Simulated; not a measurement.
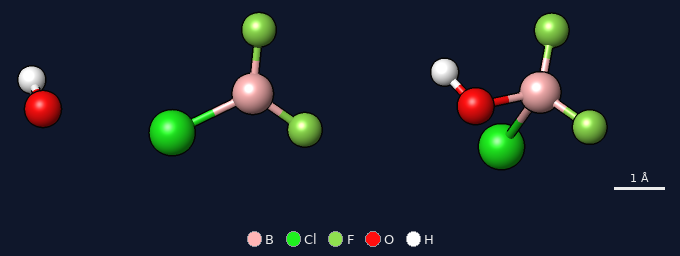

Two geometries of BHOClF2 (multiplicity 2), drawn at one scale. One is the start of a relaxation, the other its converged end. The picture is a ball-and-stick view, seen face on.

Method: UKS PBE-D4/def2-SVP. (collinear spin; force threshold 0.03 eV/Å; at most 50 steps)

Question: Which of the two is the end point?

Answer: The right one is the relaxed one. The run was meant to prepare an end point of a later path (reaction) calculation, from a guessed geometry; whether the relaxed structure still is that end point isn't judged here. The O atom moves most after the best rigid fit: 1.88 Å. By element the largest moves are O 1.88 Å, F 1.60 Å, H 1.53 Å, Cl 1.50 Å, B 1.11 Å. Some distances before and after: B–O 4.371 → 1.451 Å, Cl–O 2.791 → 2.411 Å, B–Cl 1.820 → 2.136 Å, B–F 1.320 → 1.346 Å. New bonds form, among them: B–O (4.37 → 1.45 Å). Among the angles between lasting bonds that change: Cl–B–F 119.6° → 108.1°. The energy falls by 1.706 eV in 26 accepted moves (28 points after the start). Largest force component: 1.1 eV/Å at the start, 0.022 eV/Å at the end. The line search rejected the trial steps at points 2, 10 of the run, counted from 0. Cost: 70 s on 2 threads of Arm Neoverse V1, on a shared host, peak memory 0.2 GiB.

Limits of the set-up: the start holds two separate molecules, 2.8 Å apart at their closest, whose relative position is a soft coordinate.
